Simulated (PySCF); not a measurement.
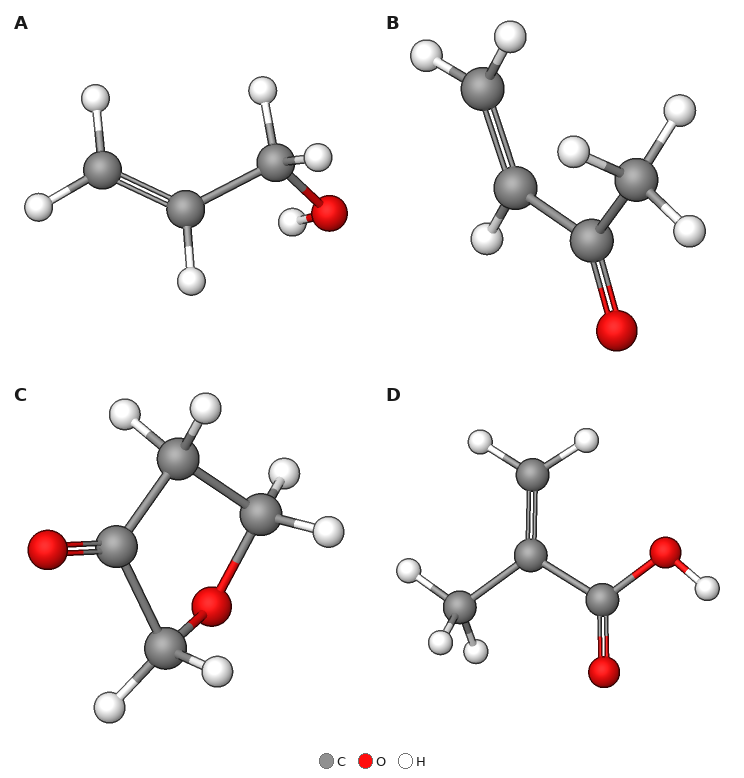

Source: calculation with PySCF.

### Match each picture to its SMILES.
(1) C=CCO
(2) C=CC(C)=O
(3) C=C(C)C(=O)O
(4) [O+]=C1CCOC1

A is (1), B is (2), C is (4), D is (3).

Time and hardware: 4 timed runs behind this (inputs of 10 to 12 atoms) took 7.8 to 84 s of wall time each, on one thread (processor not recorded).
